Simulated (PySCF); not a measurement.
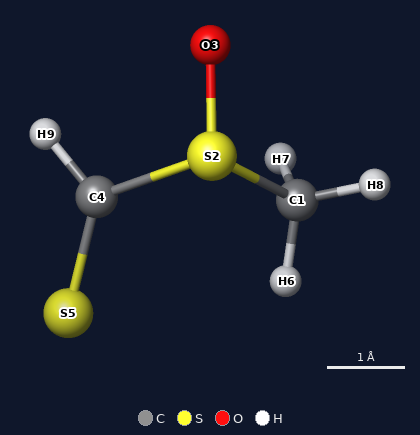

Figure 1. The structure as given in the input (ball-and-stick view, seen at a tilt; atoms are numbered from 1 in the order of the input). Bond lengths as drawn: C–H 1.08 to 1.09 Å, C–S 1.61 to 1.85 Å and O–S 1.46 Å.

NMR shielding calculation of C₂H₄OS₂

C₂H₄OS₂, computed with GIAO PBE0/pcSseg-1 NMR shielding, non-relativistic, gas phase (PySCF 2.14.0).

The geometry comes from this level: GFN2-xTB. Figures and captions count atoms from 1; the log counts them from 0 in places.

Input:
```
{"job": {"kind": "nmr", "xc": "PBE0", "basis": "pcSseg-1", "pop": false}, "charge": 0, "multiplicity": 1}
C     -1.218402     0.032933    -0.176207
S      0.404295     0.720948    -0.744087
O      0.577135     2.005517    -0.078129
C      1.379854    -0.467568     0.247874
S      1.411279    -2.052340    -0.007636
H     -1.259039    -1.011361    -0.462797
H     -1.303021     0.154196     0.897999
H     -1.996621     0.598992    -0.677289
H      2.018082     0.024677     0.975093
```

The first line tells a small driver script what to run in PySCF; the rest is the geometry in Å.

Run on 1 CPU thread, shared host.

Launch command:
```bash
OMP_NUM_THREADS=1 python <driver script> task.json out
```

What the program printed:
```
coarse grid: 8992 points
cycle   1  E = -949.4267511318  dE =  8.750e-01  |g| = 8.955e-01  |ddm| = 3.047e+00
cycle   2  E = -947.2786470442  dE =  2.148e+00  |g| = 2.885e+00  |ddm| = 3.203e+00
cycle   3  E = -949.5153617268  dE = -2.237e+00  |g| = 4.558e-01  |ddm| = 2.965e+00
cycle   4  E = -949.5721340128  dE = -5.677e-02  |g| = 2.329e-01  |ddm| = 1.011e+00
cycle   5  E = -949.5828937046  dE = -1.076e-02  |g| = 1.288e-01  |ddm| = 3.260e-01
cycle   6  E = -949.5871029213  dE = -4.209e-03  |g| = 2.288e-02  |ddm| = 1.308e-01
cycle   7  E = -949.5872433914  dE = -1.405e-04  |g| = 4.189e-03  |ddm| = 2.813e-02
cycle   8  E = -949.5872482650  dE = -4.874e-06  |g| = 1.231e-03  |ddm| = 6.919e-03
final grid: 78608 points
cycle   9  E = -949.6319098826  dE =  3.472e-06  |g| = 1.264e-02  |ddm| = 2.331e-02
cycle  10  E = -949.6317881650  dE =  1.217e-04  |g| = 2.574e-02  |ddm| = 3.339e-02
cycle  11  E = -949.6319455008  dE = -1.573e-04  |g| = 2.459e-03  |ddm| = 2.419e-02
cycle  12  E = -949.6319469711  dE = -1.470e-06  |g| = 3.267e-04  |ddm| = 2.366e-03
cycle  13  E = -949.6319469931  dE = -2.200e-08  |g| = 1.523e-04  |ddm| = 4.687e-04
cycle  14  E = -949.6319469978  dE = -4.743e-09  |g| = 5.954e-05  |ddm| = 2.041e-04
cycle  15  E = -949.6319469987  dE = -8.711e-10  |g| = 9.453e-06  |ddm| = 7.184e-05
```

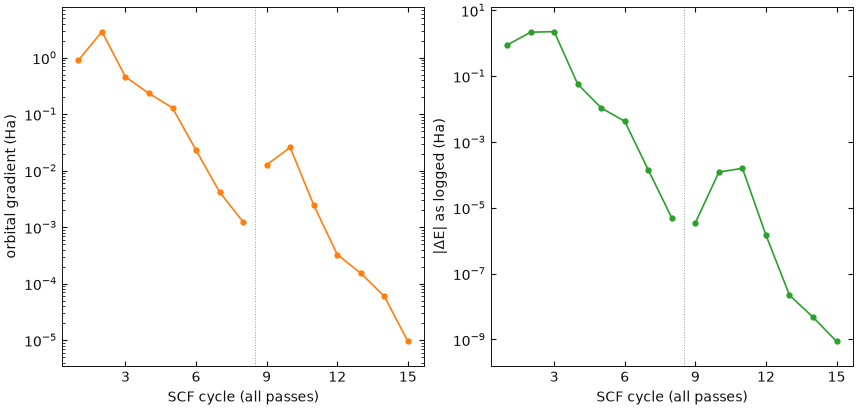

Figure 2. Convergence of the self-consistent field: orbital gradient and size of the energy change against the SCF cycle. The dotted line marks the change from a coarse to the final integration grid. The first 8 cycles use a coarse grid, the final grid takes over at cycle 9, and the field converges after 15 cycles in all.

```
converged SCF energy = -949.6319469987

GIAO shielding tensors (ppm)
atom      isotropic    diamagn.    paramagn.     s11        s22        s33       span
  0 C      132.290     253.814    -121.524     87.367    128.332    181.171     93.805
  1 S       83.579    1052.375    -968.796   -143.820     65.252    329.305    473.125
  2 O      244.362     396.638    -152.276     12.312    288.580    432.194    419.881
  3 C     -121.792     261.729    -383.521   -271.435   -169.515     75.574    347.009
  4 S     -720.343    1055.951   -1776.294  -2481.030   -447.194    767.193   3248.223
  5 H       29.410      30.298      -0.888     25.761     28.483     33.986      8.225
  6 H       28.705      30.821      -2.116     26.562     27.230     32.323      5.761
  7 H       28.885      29.519      -0.634     26.537     26.939     33.178      6.641
  8 H       18.137      29.962     -11.825     11.152     21.392     21.867     10.715
```

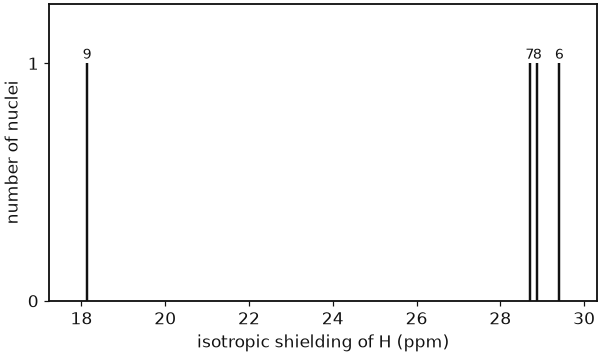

Figure 3. Isotropic shieldings of the hydrogen nuclei in this fixed geometry, labelled by atom number; shielding grows to the right, so chemical shift grows to the left. The least shielded is H9 (18.1 ppm), the most shielded H6 (29.4 ppm).

Summary:

| quantity | value |
| --- | --- |
| outcome | converged |
| total energy | −949.631947 hartree |
| HOMO | −6.94 eV |
| LUMO | −3.18 eV |
| dipole moment | 2.20 D |
| isotropic shielding, C | −121.8 to 132.3 ppm |
| isotropic shielding, S | −720.3 to 83.6 ppm |
| isotropic shielding, O | 244.4 ppm |
| isotropic shielding, H | 18.1 to 29.4 ppm |
| wall time | 7 s |
| peak memory | 0.57 GiB |

Remarks:

Settings chosen away from the usual ones: PBE0/pcSseg-1.

Hardware: one thread of Intel Xeon Platinum 8488C. The machine was shared with other jobs.
